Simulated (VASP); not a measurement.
**Potential calculation of GaAs**

GaAs (F-43m, 2 atoms in the cell), computed with Kohn-Sham DFT of a periodic cell, LDA, VASP PAW LDA potentials, recommended, no spin polarisation (VASP 6.6.1).

The structure was built on a prototype by a generator; it need not be a known phase.

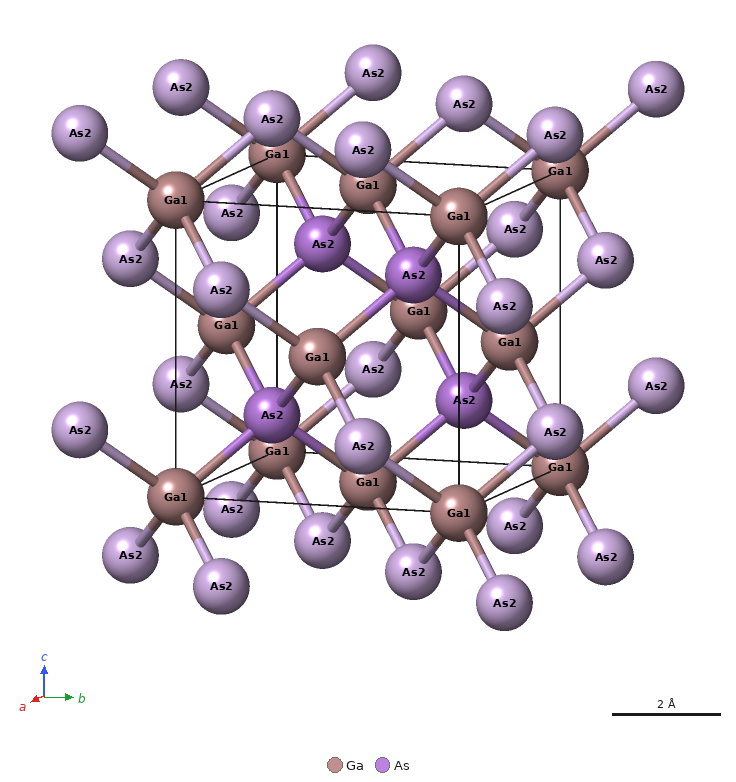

The structure as given in the input (ball-and-stick view of the cell 4 times as large as that of the calculation, set on its symmetry axes, seen slightly off an axis; neighbours outside the cell are drawn fainter; atoms are numbered from 1 in the order of the input). Near neighbours in the crystal (not all of them lie inside the picture): Ga has 4 As at 2.43 Å; As has 4 Ga at 2.43 Å.

## INCAR
```
SYSTEM = GaAs
PREC = Accurate ; ENCUT = 520
EDIFF = 1E-7 ; ISMEAR = 0
SIGMA = 0.02 ; LREAL = .False.
LASPH = .True. ; NELM = 60
ALGO = Fast ; ISIF = 2
LWAVE = .False. ; LCHARG = .True.
LVHAR = .True.
```

## KPOINTS
```
regular mesh
0
Gamma
  10 10 10
  0 0 0
```

## POSCAR
```
GaAs                                    
1.0
   -0.0000000000      2.8052613634      2.8052613634
    2.8052613634     -0.0000000000      2.8052613634
    2.8052613634      2.8052613634      0.0000000000
  Ga              As            
     1     1
Direct
     0.0000000000000000    0.0000000000000000    0.0000000000000000
     0.2500000000000000    0.2500000000000000    0.2500000000000000
```

Command:
```bash
cat potpaw_LDA.64/Ga_d/POTCAR potpaw_LDA.64/As/POTCAR > POTCAR
mpirun -np 1 vasp_std > vasp.out
```

## OSZICAR
```
N       E                     dE             d eps       ncg     rms          rms(c)
DAV:   1     0.800092972787E+02    0.80009E+02   -0.94046E+03  1246   0.194E+03
DAV:   2    -0.341214849182E+01   -0.83421E+02   -0.80195E+02  1317   0.324E+02
DAV:   3    -0.976746826459E+01   -0.63553E+01   -0.63228E+01  1562   0.758E+01
DAV:   4    -0.987295556580E+01   -0.10549E+00   -0.10544E+00  1376   0.110E+01
DAV:   5    -0.987483615665E+01   -0.18806E-02   -0.18805E-02  1520   0.128E+00    0.306E+00
RMM:   6    -0.968633402654E+01    0.18850E+00   -0.21231E-01  1702   0.471E+00    0.178E+00
RMM:   7    -0.964459252718E+01    0.41741E-01   -0.10679E-01  1658   0.189E+00    0.576E-01
RMM:   8    -0.964121887208E+01    0.33737E-02   -0.12899E-02  1737   0.132E+00    0.985E-02
RMM:   9    -0.964115114227E+01    0.67730E-04   -0.20607E-03  1788   0.548E-01    0.573E-02
RMM:  10    -0.964120398603E+01   -0.52844E-04   -0.42008E-04  1905   0.227E-01    0.143E-02
RMM:  11    -0.964119813094E+01    0.58551E-05   -0.75138E-05  1886   0.100E-01    0.514E-03
RMM:  12    -0.964119941792E+01   -0.12870E-05   -0.15049E-05  1894   0.429E-02    0.357E-03
RMM:  13    -0.964119929323E+01    0.12469E-06   -0.32263E-06  1780   0.248E-02    0.538E-04
RMM:  14    -0.964119935061E+01   -0.57385E-07   -0.71936E-07  1465   0.988E-03
   1 F= -.96411994E+01 E0= -.96411994E+01  d E =-.264187E-17
```

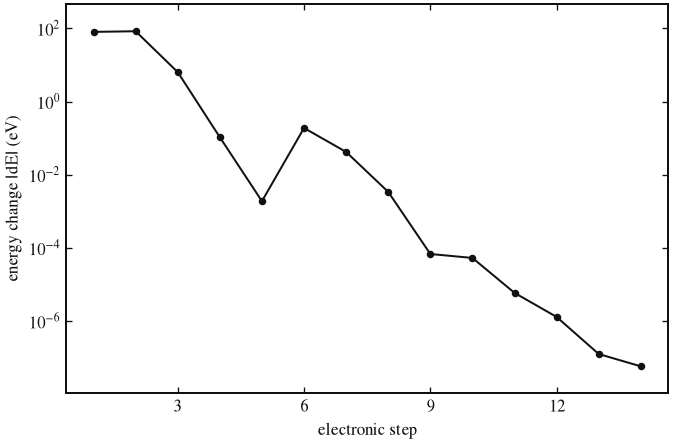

Convergence of the self-consistent field: energy change |dE| against the electronic step. It takes 14 electronic steps. The density is held fixed in the first few steps, and dE rises again when its update begins.

## Parts of OUTCAR
```
SYSTEM = GaAs
   PREC = Accurate
   ENCUT = 520
   EDIFF = 1E-7
   ISMEAR = 0
   LREAL = .False.
   LASPH = .True.
   NELM = 60
   ISIF = 2

 ion  position               nearest neighbor table
   1  0.000  0.000  0.000-   2 2.43   2 2.43   2 2.43   2 2.43
   2  0.250  0.250  0.250-   1 2.43   1 2.43   1 2.43   1 2.43

  LATTYP: Found a face centered cubic cell.
 ALAT       =     5.6105227268

  Lattice vectors:

 A1 = (   0.0000000000,   2.8052613634,   2.8052613634)
 A2 = (   2.8052613634,   0.0000000000,   2.8052613634)
 A3 = (   2.8052613634,   2.8052613634,   0.0000000000)

Analysis of symmetry for initial positions (statically):
=====================================================================
 Subroutine PRICEL returns:
 Original cell was already a primitive cell.

 Routine SETGRP: Setting up the symmetry group for a
 face centered cubic supercell.

 Subroutine GETGRP returns: Found 24 space group operations
 (whereof 24 operations were pure point group operations)
 out of a pool of 48 trial point group operations.

The static configuration has the point symmetry T_d .

Analysis of symmetry for dynamics (positions and initial velocities):
=====================================================================
 Subroutine PRICEL returns:
 Original cell was already a primitive cell.

 Routine SETGRP: Setting up the symmetry group for a
 face centered cubic supercell.

 Subroutine GETGRP returns: Found 24 space group operations
 (whereof 24 operations were pure point group operations)
 out of a pool of 48 trial point group operations.

The dynamic configuration has the point symmetry T_d .

 Subroutine INISYM returns: Found 24 space group operations
 (whereof 24 operations are pure point group operations),
 and found     1 'primitive' translations

----------------------------------------------------------------------------------------

                                     Primitive cell

  volume of cell :      44.1520

  direct lattice vectors                    reciprocal lattice vectors
     0.000000000  2.805261363  2.805261363    -0.178236512  0.178236512  0.178236512
     2.805261363  0.000000000  2.805261363     0.178236512 -0.178236512  0.178236512
     2.805261363  2.805261363  0.000000000     0.178236512  0.178236512 -0.178236512

  length of vectors
     3.967238666  3.967238666  3.967238666     0.308714694  0.308714694  0.308714694

  position of ions in fractional coordinates (direct lattice)
     0.000000000  0.000000000  0.000000000
     0.250000000  0.250000000  0.250000000

  ion indices of the primitive-cell ions
   primitive index   ion index
                 1           1
                 2           2

----------------------------------------------------------------------------------------

 KPOINTS: regular mesh

Automatic generation of k-mesh.
 Grid dimensions read from file:
 generate k-points for:   10   10   10

 Generating k-lattice:

  Cartesian coordinates                     Fractional coordinates (reciprocal lattice)
    -0.017823651  0.017823651  0.017823651     0.100000000  0.000000000  0.000000000
     0.017823651 -0.017823651  0.017823651     0.000000000  0.100000000  0.000000000
     0.017823651  0.017823651 -0.017823651     0.000000000  0.000000000  0.100000000

  Length of vectors
     0.030871469  0.030871469  0.030871469

  Shift w.r.t. Gamma in fractional coordinates (k-lattice)
     0.000000000  0.000000000  0.000000000

 Subroutine IBZKPT returns following result:
 ===========================================

 Found     47 irreducible k-points:

 Following reciprocal coordinates:
            Coordinates               Weight
  0.000000  0.000000  0.000000      1.000000
  0.100000  0.000000  0.000000      8.000000
  0.200000  0.000000  0.000000      8.000000
  0.300000  0.000000  0.000000      8.000000
  0.400000  0.000000  0.000000      8.000000
  0.500000  0.000000  0.000000      4.000000
  0.100000  0.100000  0.000000      6.000000
  0.200000  0.100000  0.000000     24.000000
  0.300000  0.100000  0.000000     24.000000
  0.400000  0.100000  0.000000     24.000000
  0.500000  0.100000  0.000000     24.000000
 -0.400000  0.100000  0.000000     24.000000
 -0.300000  0.100000  0.000000     24.000000
 -0.200000  0.100000  0.000000     24.000000
 -0.100000  0.100000  0.000000     12.000000
  0.200000  0.200000  0.000000      6.000000
  0.300000  0.200000  0.000000     24.000000
  0.400000  0.200000  0.000000     24.000000
  0.500000  0.200000  0.000000     24.000000
 -0.400000  0.200000  0.000000     24.000000
 -0.300000  0.200000  0.000000     24.000000
 -0.200000  0.200000  0.000000     12.000000
  0.300000  0.300000  0.000000      6.000000
  0.400000  0.300000  0.000000     24.000000
 [... further k-points ...]
   k-points           NKPTS =     47   k-points in BZ     NKDIM =     47   number of bands    NBANDS=     13
   number of dos      NEDOS =    301   number of ions     NIONS =      2
   total plane-waves  NPLWV =  27000
   dimension x,y,z NGX =    30 NGY =   30 NGZ =   30
   dimension x,y,z NGXF=    60 NGYF=   60 NGZF=   60
   ions per type =               1   1
   NGX,Y,Z   is equivalent  to a cutoff of  12.57, 12.57, 12.57 a.u.
   NGXF,Y,Z  is equivalent  to a cutoff of  25.14, 25.14, 25.14 a.u.
 SYSTEM =  GaAs
   PREC   = accura    normal or accurate (medium, high low for compatibility)
   ISTART =      0    job   : 0-new  1-cont  2-samecut
   ICHARG =      2    charge: 1-file 2-atom 10-const
   ISPIN  =      1    spin polarized calculation?
   LNONCOLLINEAR =      F non collinear calculations
   LSORBIT =      F    spin-orbit coupling
   LASPH  =      T    aspherical Exc in radial PAW
   ENCUT  =  520.0 eV  38.22 Ry    6.18 a.u.   7.38  7.38  7.38*2*pi/ulx,y,z
   NELM   =     60;   NELMIN=  2; NELMDL= -5     # of ELM steps
   EDIFF  = 0.1E-06   stopping-criterion for ELM
   LREAL  =      F    real-space projection
   EDIFFG = 0.1E-05   stopping-criterion for IOM
   NSW    =      0    number of steps for IOM
   IBRION =     -1    ionic relax: 0-MD 1-quasi-New 2-CG
   NFREE  =      0    steps in history (QN), initial steepest desc. (CG)
   ISIF   =      2    stress and relaxation
   ISYM   =      2    0-nonsym 1-usesym 2-fastsym
   POTIM  = 0.5000    time-step for ionic-motion
   TEBEG  =    0.0;   TEEND  =   0.0 temperature during run
   PSTRESS=    0.0 pullay stress
   NELECT =      18.0000    total number of electrons
   NUPDOWN=      -1.0000    fix difference up-down
   EMIN   =  10.00;   EMAX   =-10.00  energy-range for DOS
   EFERMI =   0.00;   METHOD = LEGACY
   ISMEAR =     0;   SIGMA  =   0.02  broadening in eV -4-tet -1-fermi 0-gaus
   EFERMI_NEDOS =   21; number of points for ismear=-14 and -15
   IALGO  =     68    algorithm
   IMIX   =      4    mixing-type and parameters
     AMIX     =   0.40;   BMIX     =  1.00
     AMIX_MAG =   1.60;   BMIX_MAG =  1.00
  volume/ion in A,a.u.               =      22.08       148.98
  Fermi-wavevector in a.u.,A,eV,Ry     =   1.213898  2.293935 20.048856  1.473549
  Thomas-Fermi vector in A             =   2.349336
   LORBIT       =      0    0 simple, 1 ext, 2 COOP (PROOUT), +10 PAW based schemes
   GGA     = CA    functional components
   LHFCALC =     F    Hartree Fock is set to
   AEXX    =    0.0000 exact exchange contribution
   IVDW    =     0    specifies the selected vdW correction
   LEPSILON=     F    determine dielectric tensor
   LRPA    =     F    only Hartree local field effects (RPA)
 non-spin polarized calculation
 RMM-DIIS sequential band-by-band and
 Gauss-broadening in eV      SIGMA  =   0.02
  energy-cutoff  :      520.00
  volume of cell :       44.15
 maximum number of plane-waves:      1243
 NGX is ok and might be reduce to    30
   NGX = 15   NGY = 15   NGZ = 15

 number of electron      18.0000011 magnetization

 Free energy of the ion-electron system (eV)
  ---------------------------------------------------
  ext. energy  EPLUGINS =         0.00000000
  ---------------------------------------------------
  free energy    TOTEN  =        -9.64119935 eV

  energy without entropy =       -9.64119935  energy(sigma->0) =       -9.64119935

 E-fermi :   4.1325     XC(G=0): -10.0142     alpha+bet : -9.9982

 val. band max:        4.0226514941   @ k =   0.0000   0.0000   0.0000
 cond. band min:       4.5286946850   @ k =   0.0000   0.0000   0.0000
 fundamental gap:      0.5060431909
 Fermi energy:         4.1325267536

 k-point     1 :       0.0000    0.0000    0.0000
  band No.  band energies     occupation
      1     -10.9484      2.00000
      2     -10.9484      2.00000
      3     -10.9484      2.00000
      4     -10.8645      2.00000
      5     -10.8645      2.00000
      6      -8.9089      2.00000
      7       4.0227      2.00000
      8       4.0227      2.00000
      9       4.0227      2.00000
     10       4.5287      0.00000
     11       7.7022      0.00000
     12       7.7022      0.00000
     13       7.7022      0.00000

 k-point     2 :       0.1000    0.0000    0.0000
  band No.  band energies     occupation
      1     -10.9579      2.00000
      2     -10.9459      2.00000
      3     -10.9459      2.00000
      4     -10.8647      2.00000
      5     -10.8647      2.00000
      6      -8.7876      2.00000
      7       2.4736      2.00000
      8       3.8562      2.00000
      9       3.8562      2.00000
     10       5.4936      0.00000
     11       7.9458      0.00000
     12       7.9458      0.00000
     13       7.9592      0.00000

 k-point     3 :       0.2000    0.0000    0.0000
  band No.  band energies     occupation
      1     -10.9809      2.00000
      2     -10.9398      2.00000
      3     -10.9398      2.00000
      4     -10.8646      2.00000
      5     -10.8646      2.00000
      6      -8.4389      2.00000
      7       0.6464      2.00000
      8       3.5000      2.00000
      9       3.5000      2.00000
     10       5.5624      0.00000
     11       8.4167      0.00000
     12       8.4167      0.00000
     13       9.1586      0.00000

 k-point     4 :       0.3000    0.0000    0.0000
  band No.  band energies     occupation
      1     -11.0067      2.00000
      2     -10.9333      2.00000
      3     -10.9333      2.00000
      4     -10.8635      2.00000
      5     -10.8635      2.00000
      6      -7.9151      2.00000
      7      -1.0107      2.00000
      8       3.1545      2.00000
      9       3.1545      2.00000
     10       5.2649      0.00000
     11       8.6691      0.00000
     12       8.6691      0.00000
     13      10.7645      0.00000

 k-point     5 :       0.4000    0.0000    0.0000
  band No.  band energies     occupation
      1     -11.0258      2.00000
      2     -10.9291      2.00000
      3     -10.9291      2.00000
      4     -10.8615      2.00000
      5     -10.8615      2.00000
      6      -7.3520      2.00000
      7      -2.2780      2.00000
      8       2.9218      2.00000
      9       2.9218      2.00000
     10       5.0331      0.00000
     11       8.6529      0.00000
     12       8.6529      0.00000
     13      11.6243      0.00000

 [... the levels of 18 k-points are left out ...]

 k-point    24 :       0.4000    0.3000    0.0000
  band No.  band energies     occupation
      1     -11.0451      2.00000
      2     -10.9099      2.00000
      3     -10.9083      2.00000
      4     -10.8838      2.00000
      5     -10.8544      2.00000
      6      -7.1121      2.00000
      7      -1.7598      2.00000
      8       1.3353      2.00000
      9       1.6924      2.00000
     10       5.7456      0.00000
     11       6.7924      0.00000
     12      11.3275      0.00000
     13      11.9860      0.00000

 [... further k-points ...]

------------------------ aborting loop because EDIFF is reached ----------------------------------------

  FORCE on cell =-STRESS in cart. coord.  units (eV):
  Direction    XX          YY          ZZ          XY          YZ          ZX
  --------------------------------------------------------------------------------------
  -------------------------------------------------------------------------------------
  Total        0.0037975      0.0037975      0.0037975      0.0000000      0.0000000      0.0000000
  in kB        0.1378017      0.1378017      0.1378017      0.0000000      0.0000000      0.0000000
  external PRESSURE =       0.1378017 kB  Pullay stress =       0.0000000 kB

 VOLUME and BASIS-vectors are now :
 -----------------------------------------------------------------------------
  energy-cutoff  :      520.00
  volume of cell :       44.15
      direct lattice vectors                 reciprocal lattice vectors
     0.000000000  2.805261363  2.805261363    -0.178236512  0.178236512  0.178236512
     2.805261363  0.000000000  2.805261363     0.178236512 -0.178236512  0.178236512
     2.805261363  2.805261363  0.000000000     0.178236512  0.178236512 -0.178236512

 POSITION                                       TOTAL-FORCE (eV/Angst)
 -----------------------------------------------------------------------------------
      0.00000      0.00000      0.00000         0.000000      0.000000      0.000000
      1.40263      1.40263      1.40263        -0.000000     -0.000000     -0.000000
 -----------------------------------------------------------------------------------
    total drift:                               -0.000001     -0.000001     -0.000000

  FREE ENERGIE OF THE ION-ELECTRON SYSTEM (eV)
  ---------------------------------------------------
  free  energy   TOTEN  =        -9.6411993506 eV

  energy  without entropy=       -9.6411993506  energy(sigma->0) =       -9.64119935
```

## CONTCAR
```
GaAs
   1.00000000000000
     0.0000000000000000    2.8052613634000001    2.8052613634000001
     2.8052613634000001    0.0000000000000000    2.8052613634000001
     2.8052613634000001    2.8052613634000001    0.0000000000000000
  Ga              As
     1     1
Direct
     0.0000000000000000    0.0000000000000000    0.0000000000000000
     0.2500000000000000    0.2500000000000000    0.2500000000000000

  0.00000000E+00  0.00000000E+00  0.00000000E+00
  0.00000000E+00  0.00000000E+00  0.00000000E+00
```

## Results in brief

```tsv
quantity	value
outcome	converged
space group (tolerance 0.01 Å)	F-43m (216)
electrons treated	18
free energy	−9.6412 eV
Fermi energy of the self-consistent step	4.133 eV
gap on the k-point mesh	0.51 eV
pressure	0.01 GPa
largest force (length of the vector)	under 0.001 eV/Å
hardware	1 thread of Intel Xeon (Granite Rapids), 64 GiB of memory available, shared host
wall time	15 s
peak memory	0.16 GiB
```
